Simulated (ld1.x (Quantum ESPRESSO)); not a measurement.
**A TM potential for Ag, from input to tests**

Aim: build the potential from the settings below, then test how well it stands in for the atom: other configurations, scattering, ghost states and the plane-wave cutoff that it needs.

Program: ld1.x (Quantum ESPRESSO) 7.5. Reference atom: PBEsol, scalar-relativistic, spherical and spin-unpolarised. All values are calculated.

### Step 1. Starting point

Typed settings, in words:

- element: silver (Ag, Z = 47)
- type: norm-conserving Troullier–Martins (Kleinman–Bylander form)
- frozen core: [Ar] 3d10
- valence charge: 19
- reference configuration: 4s2 4p6 4d10 5s0.75 5p0 (charge +0.25)
- partial waves: 4s (bound): rc 1.10 bohr; 4d (bound): rc 1.30 bohr; 4p (bound): rc 1.75 bohr
- occupied shells without a wave: 5s
- local potential: the p channel
- core correction: a·sin(br)/r model core inside 0.75 bohr

### Step 2. Generation

Input file Ag.in:

```
 &input
   title='Ag', zed=47., rel=1, dft='PBESOL', iswitch=3,
   config='[Kr] 4d10 5s0.75 5p0',
   nld=3, rlderiv=1.90, eminld=-9.0, emaxld=5.0, deld=0.04
 /
 &inputp
   pseudotype=2, tm=.true., lloc=1,
   nlcc=.true., rcore=0.75,
   file_pseudopw='Ag.UPF', file_wfcaegen='ae.wfc', file_wfcncgen='nc.wfc', file_beta='beta', file_chi='chi'
 /
3
4S  1  0   2.00   0.00  1.10  1.10  0.0
4D  3  2  10.00   0.00  1.30  1.30  0.0
4P  2  1   6.00   0.00  1.75  1.75  0.0
 &test
   configts(1)='4s2 4p6 4d10 5s0.75 5p0'
 /
```

The run is started by

```console
$ ld1.x < Ag.in > Ag.out
```

The output, Ag.out (without the banner and most projector matrices):

```text
     Program LD1 v.7.5
     --------------------------- All-electron run ----------------------------

     Ag
     scalar relativistic calculation

     atomic number is 47.00
     dft =PBESOL   lsd =0 sic =0 latt =0  beta=0.20 tr2=1.0E-14
     Exchange-correlation= PBESOL
                           (   1   4  10   8   0   0   0)
     mesh =1237 r(mesh) =  99.46963 a.u. xmin = -7.00 dx = 0.01250
     1 Ry =  13.60569312 eV, c = 137.03599908

     n l     nl                  e(Ry)          e(Ha)          e(eV)
     1 0     1S 1( 2.00)     -1860.8539      -930.4270    -25318.2071
     2 0     2S 1( 2.00)      -274.1192      -137.0596     -3729.5817
     2 1     2P 1( 6.00)      -245.9360      -122.9680     -3346.1297
     3 0     3S 1( 2.00)       -50.3486       -25.1743      -685.0271
     3 1     3P 1( 6.00)       -41.0935       -20.5467      -559.1050
     4 0     4S 1( 2.00)        -7.1208        -3.5604       -96.8836
     4 1     4P 1( 6.00)        -4.4420        -2.2210       -60.4371
     3 2     3D 1(10.00)       -26.4874       -13.2437      -360.3801
     4 2     4D 1(10.00)        -0.6887        -0.3443        -9.3696
     5 0     5S 1( 0.75)        -0.4432        -0.2216        -6.0294
     5 1     5P 1( 0.00)        -0.1399        -0.0700        -1.9036

     final scf error:  7.8E-15 reached in  26 iterations

     Etot =  -10626.914183 Ry,   -5313.457092 Ha, -144586.533220 eV

     Ekin =   11039.474269 Ry,    5519.737134 Ha,  150199.699139 eV
     Encl =  -25686.609435 Ry,  -12843.304717 Ha, -349484.125340 eV
     Eh   =    4313.190359 Ry,    2156.595180 Ha,   58683.944409 eV
     Exc  =    -292.969376 Ry,    -146.484688 Ha,   -3986.051428 eV

     normalization and overlap integrals

     s(1S/1S) =  1.000000  <r> =   0.0311  <r2> =    0.0013  r(max) =   0.0202
     s(2S/2S) =  1.000000  <r> =   0.1350  <r2> =    0.0215  r(max) =   0.1136
     s(2P/2P) =  1.000000  <r> =   0.1177  <r2> =    0.0169  r(max) =   0.0907
     s(3S/3S) =  1.000000  <r> =   0.3688  <r2> =    0.1556  r(max) =   0.3328
     s(3P/3P) =  1.000000  <r> =   0.3678  <r2> =    0.1571  r(max) =   0.3246
     s(4S/4S) =  1.000000  <r> =   0.9120  <r2> =    0.9433  r(max) =   0.8186
     s(4P/4P) =  1.000000  <r> =   1.0012  <r2> =    1.1508  r(max) =   0.8714
     s(3D/3D) =  1.000000  <r> =   0.3459  <r2> =    0.1426  r(max) =   0.2725
     s(4D/4D) =  1.000000  <r> =   1.4111  <r2> =    2.4709  r(max) =   1.0381
     s(5S/5S) =  1.000000  <r> =   3.0355  <r2> =   10.6751  r(max) =   2.4592
     s(5P/5P) =  1.000000  <r> =   4.6204  <r2> =   25.4936  r(max) =   3.4898

     ------------------------ End of All-electron run ------------------------

     --------------------- Generating NC pseudopotential ---------------------

      Generating local pot.: lloc=1, matching radius rcloc =   1.7500

      Computing core charge for nlcc:

       r > 0.75 : true rho core
       r < 0.75 : rho core = a sin(br)/r    a=  10.53  b=   3.72

      Integrated core pseudo-charge :   3.25

      Wfc   4S  rcut= 1.105  Using Troullier-Martins method

      Wfc   4D  rcut= 1.316  Using Troullier-Martins method

     ------------------- End of pseudopotential generation -------------------

     [... the all-electron block is printed once more ...]


     Computing logarithmic derivative in   1.90336
     Computing logarithmic derivative in   1.90336
     Computing the partial wave expansion
     R is outside the sphere for l=    0 j= 0.00
       no projector for channel:   1
     R is outside the sphere for l=    2 j= 0.00

     ---------------------- Testing the pseudopotential ----------------------

     Ag
     scalar relativistic calculation

     atomic number is 47.00   valence charge is 19.00
     dft =PBESOL   lsd =0 sic =0 latt =0  beta=0.20 tr2=1.0E-14
     mesh =1237 r(mesh) =  99.46963 xmin = -7.00 dx = 0.01250

     n l     nl             e AE (Ry)        e PS (Ry)    De AE-PS (Ry)
     1 0     4S   1( 2.00)       -7.12081       -7.12088        0.00007
     2 1     4P   1( 6.00)       -4.44204       -4.44204       -0.00000
     3 2     4D   1(10.00)       -0.68866       -0.68866        0.00000
     2 0     5S   1( 0.75)       -0.44315       -0.46769        0.02454  !
     3 1     5P   1( 0.00)       -0.13991       -0.14852        0.00861  !

     eps = 4.9E-15  iter = 16

     Etot =  -10626.914183 Ry,   -5313.457092 Ha, -144586.533220 eV
     Etotps =  -299.821948 Ry,    -149.910974 Ha,   -4079.285422 eV

     Ekin =     107.984527 Ry,      53.992263 Ha,    1469.204334 eV
     Encl =    -622.546116 Ry,    -311.273058 Ha,   -8470.171416 eV
     Ehrt =     254.469527 Ry,     127.234764 Ha,    3462.234300 eV
     Ecxc =     -34.889567 Ry,     -17.444783 Ha,    -474.696738 eV
     (Ecc =      -4.733385 Ry,      -2.366693 Ha,     -64.400989 eV)
     Epseu=      -4.840320 Ry,      -2.420160 Ha,     -65.855902 eV

     ---------------------- End of pseudopotential test ----------------------
```

Run time: 2.6 s. Hardware: 1 thread, shared host. This counts the later configuration tests of the new file too.

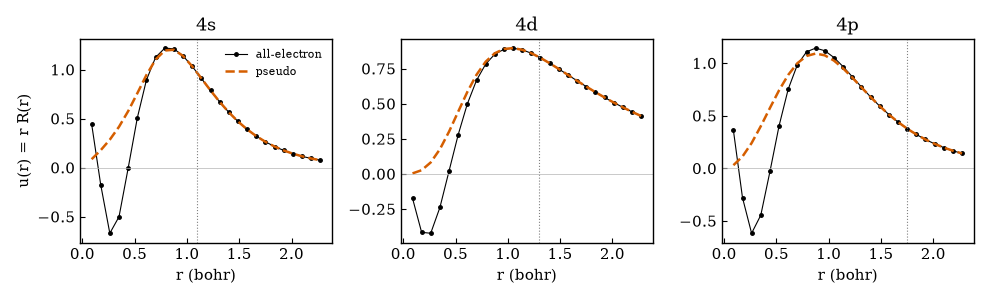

Bound waves of the atom and their pseudo partners (4s, 4d, 4p), with the matching radii dotted. The curves join 26 sampled radii, too few to resolve the innermost nodes.

### Step 3. Configuration tests

Input file Ag.test.in:

```
 &input
   title='Ag', zed=47., rel=1, dft='PBESOL', iswitch=2,
   config='[Kr] 4d10 5s0.75 5p0'
 /
 &test
   file_pseudo='Ag.UPF', nconf=8,
   configts(1)='4s2 4p6 4d10 5s0.75 5p0',
   configts(2)='4s2 4p6 4d10 5s1 5p0',
   configts(3)='4s2 4p6 4d10 5s0 5p0',
   configts(4)='4s2 4p6 4d9 5s0 5p0',
   configts(5)='4s2 4p5 4d10 5s1 5p0',
   configts(6)='4s2 4p6 4d10 5s0.5 5p0',
   configts(7)='4s2 4p6 4d9 5s2 5p0',
   configts(8)='4s1 4p6 4d10 5s1 5p0'
 /
```

The run is started by

```console
$ ld1.x < Ag.test.in > Ag.test.out
```

Ag.test.out, the pseudopotential blocks, each with the warnings that came before it:

```text
     ---------------------- Testing the pseudopotential ----------------------

     Ag
     scalar relativistic calculation

     atomic number is 47.00   valence charge is 19.00
     dft =PBESOL   lsd =0 sic =0 latt =0  beta=0.20 tr2=1.0E-14
     mesh =1237 r(mesh) =  99.46963 xmin = -7.00 dx = 0.01250

     n l     nl             e AE (Ry)        e PS (Ry)    De AE-PS (Ry)
     1 0     4S   1( 2.00)       -7.12081       -7.12088        0.00007
     2 1     4P   1( 6.00)       -4.44204       -4.44204       -0.00000
     3 2     4D   1(10.00)       -0.68866       -0.68866        0.00000
     2 0     5S   1( 0.75)       -0.44315       -0.46769        0.02454  !
     3 1     5P   1( 0.00)       -0.13991       -0.14852        0.00861  !

     eps = 8.3E-15  iter = 15

     Etot =  -10626.914183 Ry,   -5313.457092 Ha, -144586.533219 eV
     Etotps =  -299.821947 Ry,    -149.910973 Ha,   -4079.285400 eV

     Ekin =     107.984529 Ry,      53.992264 Ha,    1469.204363 eV
     Encl =    -622.546118 Ry,    -311.273059 Ha,   -8470.171431 eV
     Ehrt =     254.469528 Ry,     127.234764 Ha,    3462.234311 eV
     Ecxc =     -34.889567 Ry,     -17.444783 Ha,    -474.696739 eV
     (Ecc =      -4.733385 Ry,      -2.366693 Ha,     -64.400989 eV)
     Epseu=      -4.840320 Ry,      -2.420160 Ha,     -65.855903 eV

     ---------------------- End of pseudopotential test ----------------------

     ---------------------- Testing the pseudopotential ----------------------

     Ag
     [...]
     n l     nl             e AE (Ry)        e PS (Ry)    De AE-PS (Ry)
     1 0     4S   1( 2.00)       -6.98002       -6.97442       -0.00559  !
     2 1     4P   1( 6.00)       -4.30063       -4.29511       -0.00552  !
     3 2     4D   1(10.00)       -0.54776       -0.54257       -0.00519  !
     2 0     5S   1( 1.00)       -0.32490       -0.34271        0.01781  !
     3 1     5P   1( 0.00)       -0.04913       -0.05109        0.00197

     eps = 5.8E-15  iter = 17

     Etot =  -10627.010055 Ry,   -5313.505027 Ha, -144587.837622 eV
     Etotps =  -299.923129 Ry,    -149.961565 Ha,   -4080.662054 eV
     dEtot_ae =      -0.095872 Ry
     dEtot_ps =      -0.101182 Ry,   Delta E=       0.005310 Ry

     [...]
     ---------------------- End of pseudopotential test ----------------------

     ---------------------- Testing the pseudopotential ----------------------

     Ag
     [...]
     n l     nl             e AE (Ry)        e PS (Ry)    De AE-PS (Ry)
     1 0     4S   1( 2.00)       -7.58383       -7.60108        0.01725  !
     2 1     4P   1( 6.00)       -4.90698       -4.92359        0.01662  !
     3 2     4D   1(10.00)       -1.14970       -1.16532        0.01563  !
     2 0     5S   1( 0.00)       -0.82558       -0.87157        0.04599  !
     3 1     5P   1( 0.00)       -0.45342       -0.48635        0.03293  !

     eps = 3.3E-15  iter = 12

     Etot =  -10626.440783 Ry,   -5313.220392 Ha, -144580.092288 eV
     Etotps =  -299.322120 Ry,    -149.661060 Ha,   -4072.484909 eV
     dEtot_ae =       0.473400 Ry
     dEtot_ps =       0.499827 Ry,   Delta E=      -0.026427 Ry

     [...]
     ---------------------- End of pseudopotential test ----------------------

     ---------------------- Testing the pseudopotential ----------------------

     Ag
     [...]
     n l     nl             e AE (Ry)        e PS (Ry)    De AE-PS (Ry)
     1 0     4S   1( 2.00)       -8.63571       -8.65238        0.01667  !
     2 1     4P   1( 6.00)       -5.94656       -5.96349        0.01693  !
     3 2     4D   1( 9.00)       -2.12305       -2.14089        0.01783  !
     2 0     5S   1( 0.00)       -1.52198       -1.58785        0.06586  !
     3 1     5P   1( 0.00)       -1.04282       -1.10036        0.05754  !

     eps = 6.3E-15  iter = 12

     Etot =  -10624.815478 Ry,   -5312.407739 Ha, -144557.978886 eV
     Etotps =  -297.679608 Ry,    -148.839804 Ha,   -4050.137396 eV
     dEtot_ae =       2.098705 Ry
     dEtot_ps =       2.142339 Ry,   Delta E=      -0.043634 Ry

     [...]
     ---------------------- End of pseudopotential test ----------------------

     ---------------------- Testing the pseudopotential ----------------------

     Ag
     [...]
     n l     nl             e AE (Ry)        e PS (Ry)    De AE-PS (Ry)
     1 0     4S   1( 2.00)       -8.02134       -8.01938       -0.00196
     2 1     4P   1( 5.00)       -5.32050       -5.32045       -0.00005
     3 2     4D   1(10.00)       -1.47862       -1.47524       -0.00338
     2 0     5S   1( 1.00)       -0.94823       -0.98722        0.03899  !
     3 1     5P   1( 0.00)       -0.53518       -0.56149        0.02631  !

     eps = 9.7E-15  iter = 14

     Etot =  -10622.218415 Ry,   -5311.109207 Ha, -144522.644035 eV
     Etotps =  -295.130991 Ry,    -147.565496 Ha,   -4015.461698 eV
     dEtot_ae =       4.695768 Ry
     dEtot_ps =       4.690956 Ry,   Delta E=       0.004813 Ry

     [...]
     ---------------------- End of pseudopotential test ----------------------

     ---------------------- Testing the pseudopotential ----------------------

     Ag
     [...]
     n l     nl             e AE (Ry)        e PS (Ry)    De AE-PS (Ry)
     1 0     4S   1( 2.00)       -7.26883       -7.27463        0.00580  !
     2 1     4P   1( 6.00)       -4.59070       -4.59626        0.00556  !
     3 2     4D   1(10.00)       -0.83643       -0.84165        0.00522  !
     2 0     5S   1( 0.50)       -0.56645       -0.59797        0.03152  !
     3 1     5P   1( 0.00)       -0.23895       -0.25483        0.01588  !

     eps = 5.9E-15  iter = 14

     Etot =  -10626.788108 Ry,   -5313.394054 Ha, -144584.817875 eV
     Etotps =  -299.688842 Ry,    -149.844421 Ha,   -4077.474412 eV
     dEtot_ae =       0.126076 Ry
     dEtot_ps =       0.133105 Ry,   Delta E=      -0.007030 Ry

     [...]
     ---------------------- End of pseudopotential test ----------------------

     ---------------------- Testing the pseudopotential ----------------------

     Ag
     [...]
     n l     nl             e AE (Ry)        e PS (Ry)    De AE-PS (Ry)
     1 0     4S   1( 2.00)       -7.28360       -7.25856       -0.02503  !
     2 1     4P   1( 6.00)       -4.59249       -4.56888       -0.02361  !
     3 2     4D   1( 9.00)       -0.78707       -0.76689       -0.02018  !
     2 0     5S   1( 2.00)       -0.41107       -0.42394        0.01287  !
     3 1     5P   1( 0.00)       -0.08764       -0.08666       -0.00098

     eps = 6.8E-15  iter = 16

     Etot =  -10626.712334 Ry,   -5313.356167 Ha, -144583.786920 eV
     Etotps =  -299.653256 Ry,    -149.826628 Ha,   -4076.990239 eV
     dEtot_ae =       0.201849 Ry
     dEtot_ps =       0.168691 Ry,   Delta E=       0.033158 Ry

     [...]
     ---------------------- End of pseudopotential test ----------------------

     Warning: n=1, l=0 expected 0 nodes, found 1
     ---------------------- Testing the pseudopotential ----------------------

     Ag
     [...]
     n l     nl             e AE (Ry)        e PS (Ry)    De AE-PS (Ry)
     1 0     4S   1( 1.00)       -8.04958       -8.04329       -0.00629  !
     2 1     4P   1( 6.00)       -5.34410       -5.34174       -0.00237
     3 2     4D   1(10.00)       -1.49162       -1.48694       -0.00468
     2 0     5S   1( 1.00)       -0.94714       -0.98674        0.03960  !
     3 1     5P   1( 0.00)       -0.53426       -0.56114        0.02688  !

     eps = 6.2E-15  iter = 17

     Etot =  -10619.515223 Ry,   -5309.757611 Ha, -144485.865234 eV
     Etotps =  -292.430746 Ry,    -146.215373 Ha,   -3978.722991 eV
     dEtot_ae =       7.398960 Ry
     dEtot_ps =       7.391201 Ry,   Delta E=       0.007760 Ry

     [...]
     ---------------------- End of pseudopotential test ----------------------
```

The tests as a table, with energies relative to 4s2 4p6 4d10 5s0.75 5p0. A star marks tests that logged a warning. The frozen-core shift comes from a second all-electron run, not shown, with the core orbitals held at their reference shape; it is that run's ΔE less the relaxed one.

```tsv
valence configuration	charge	ΔE all-electron (eV)	error AE − PS (meV)	frozen-core shift (meV)
4s2 4p6 4d10 5s1 5p0	0	-1.304	+72	-0.4
4s2 4p6 4d10 5s0 5p0	+1	6.441	-360	+1.6
4s2 4p6 4d9 5s0 5p0	+2	28.554	-594	-0.2
4s2 4p5 4d10 5s1 5p0	+1	63.889	+65	+30
4s2 4p6 4d10 5s0.5 5p0	+0.5	1.715	-96	+0.5
4s2 4p6 4d9 5s2 5p0	0	2.746	+451	-4.6
4s1 4p6 4d10 5s1 5p0 *	+1	100.668	+106	+29
```

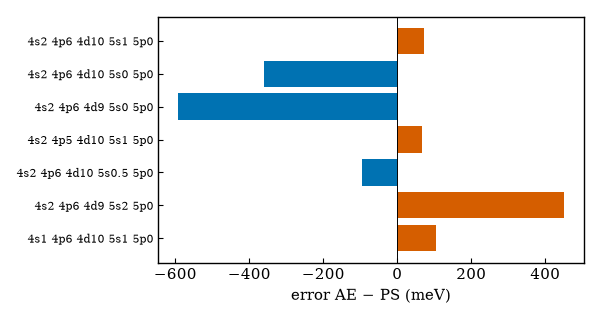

Error of the potential in each test configuration.

### Step 4. Logarithmic derivatives

Taken from the files of the generation run. The phase is arctan(r·u′/u) with u = r·R, unwrapped, with energies in Ry. A pole is an energy at which the radial function vanishes at the test radius. The pseudo phase is shifted by a multiple of π to meet the all-electron one at the reference energy. Levels narrower than the energy grid can be missing from the poles. The last column is the largest difference on the grid between −1 and +1 Ry.

```tsv
channel	radius (bohr)	reference (Ry)	poles AE	poles PS	window around the reference with phases within 0.05 rad (Ry)	largest difference near zero (rad)
s	1.90	-7.12	-6.95	-6.95	below -0.8	0.226
p	1.90	-4.44	-4.10	-4.10	below 0.2	0.103
d	1.90	-0.69	0.34	0.32	below 3.3	0.006
```

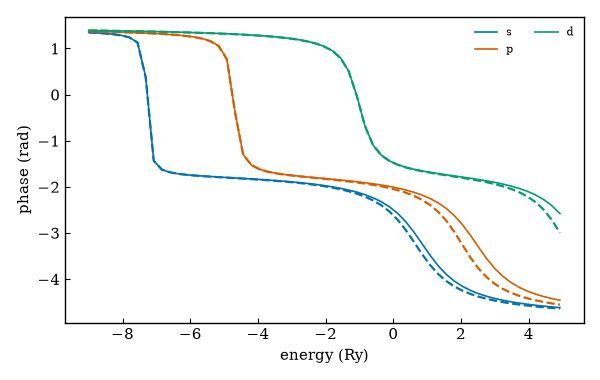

Phases by channel: all-electron solid, pseudo dashed.

### Step 5. Plane-wave convergence, by spherical Bessel functions

A separate test, outside the generator: the pseudo-atom's Hamiltonian at the reference potential is diagonalised in spherical Bessel functions j_l(qr) that vanish at 20 bohr, with q² up to the cutoff.

All-electron valence levels (Ry): 4s -7.1208, 5s -0.4431, 4d -0.6887, 4p -4.4420, 5p -0.1399. The lowest levels of each channel (Ry) by cutoff; the last column sums, over occupied levels, occupation times the distance from the level at 400 Ry. A positive value at high cutoff is not a bound level.

```csv
cutoff (Ry),s #1,s #2,d #1,p #1,p #2,f #1,Σ f·Δε (mRy)
8,-5.9559,-0.3445,0.0059,-2.5511,-0.0784,0.0745,20712.9
21,-6.3262,-0.3751,-0.2950,-4.2682,-0.1340,0.0745,6638.3
45,-7.0386,-0.4538,-0.6426,-4.4415,-0.1485,0.0745,638.2
90,-7.0972,-0.4641,-0.6885,-4.4420,-0.1485,0.0745,51.1
120,-7.1167,-0.4671,-0.6886,-4.4420,-0.1485,0.0745,9.5
160,-7.1192,-0.4675,-0.6886,-4.4420,-0.1485,0.0745,3.5
230,-7.1207,-0.4677,-0.6886,-4.4420,-0.1485,0.0745,0.2
300,-7.1208,-0.4677,-0.6886,-4.4420,-0.1485,0.0745,0.1
400,-7.1209,-0.4677,-0.6886,-4.4420,-0.1485,0.0745,0.0
```

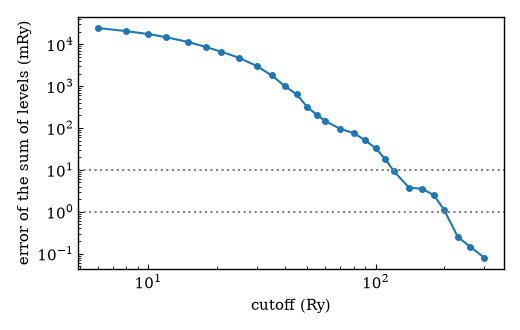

Occupation-weighted error of the valence levels against the cutoff; the dotted lines mark 10 and 1 mRy.

The sum stays within 10 mRy from 120 Ry and within 1 mRy from 230 Ry. The sum leaves out empty levels, which can need more. Ghost test: no level below the all-electron spectrum of its channel (s, d, p, f tested).

### Step 6. Summary of results

```
                                                quantity                              value
               cutoffs for 10 and 1 mRy, occupied levels                  120 Ry and 230 Ry
                                            bound ghosts                         none found
                       largest miss of a reference level                       334 meV (5s)
                            largest test error (AE − PS)  -594 meV, for 4s2 4p6 4d9 5s0 5p0
largest phase difference near zero energy, channels read                          0.226 rad
```

In words: Already in the reference configuration the 5s level is off by 334 meV; it has no partial wave or projector of its own. By total energies transferability is poor: the largest error is 594 meV on 28.6 eV, for 4s2 4p6 4d9 5s0 5p0. Freezing the core alone would shift it much less, so the error comes from the pseudisation. The potential is hard: the looser tolerance needs 120 Ry. The slowest occupied level is 4s: taken alone it needs 200 Ry to come within 1 mRy, against 120 Ry for 5s. The Bessel-basis test finds no level below the valence levels. Near zero energy the largest phase difference among the channels read is 0.23 rad, in the s channel.
